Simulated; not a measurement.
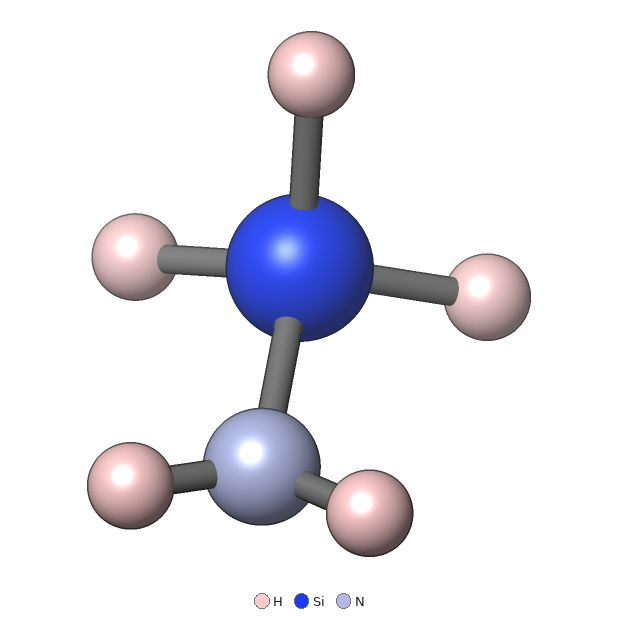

The computed structure is the end point of a PBE0-D4/def2-TZVP optimisation.

What does the picture show?

The molecule is H5NSi. The point group is Cs. Coordination, clear cases only: 1 Si tetrahedral.

Timing: the PBE0-D4/def2-TZVP relaxation behind this (7 atoms in its input) took 2.5 s of wall time on 8 threads of AMD EPYC 7B13. The host was shared, and the program was a development build.
